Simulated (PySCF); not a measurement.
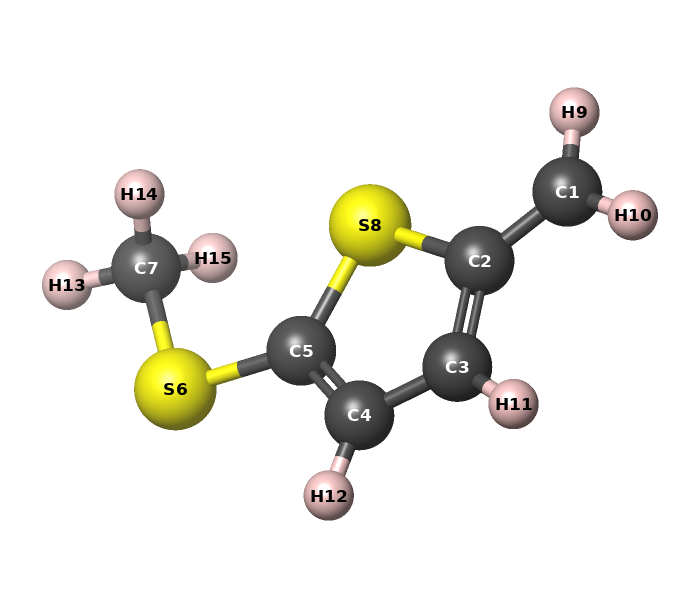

State: neutral, doublet. The geometry was computed by an optimisation with GFN2-xTB. No frequency run is at hand to confirm it as a minimum. Method: UKS B3LYP, pcH-1 on C H S, non-relativistic (PySCF 2.14.0). Fermi-contact and spin-dipolar terms alone, no spin-orbit part.

Which nucleus has the largest dipolar (anisotropic) hyperfine coupling?

13C at C1: principal values −43.5, −42.4, 85.9 MHz.

List the isotropic and dipolar parts for the nuclei with the largest dipolar parts, one of each equivalent set. Atoms whose distances differ by more than 0.02 Å in this geometry are listed apart.

| atom | isotope | a_iso (MHz) | dipolar part (MHz) |
| --- | --- | --- | --- |
| C1 | 13C | 44.8 | −43.5, −42.4, 85.9 |
| C5 | 13C | 39.1 | −31.3, −30.2, 61.6 |
| C3 | 13C | 33.2 | −29.4, −28.9, 58.2 |
| C2 | 13C | −38.9 | −22.1, 8.6, 13.5 |
| H9 | 1H | −34.8 | −20.5, −0.3, 20.8 |
| S6 | 33S | 4.0 | −11.5, −9.0, 20.5 |
| H10 | 1H | −34.0 | −19.3, −0.8, 20.1 |
| C4 | 13C | −25.8 | −14.3, 6.2, 8.1 |

The PySCF run behind this (15 atoms in its input) needed 2 min (wall time) on one thread of Arm Neoverse V1, with a peak memory of 0.97 GiB. The host was shared with other jobs.
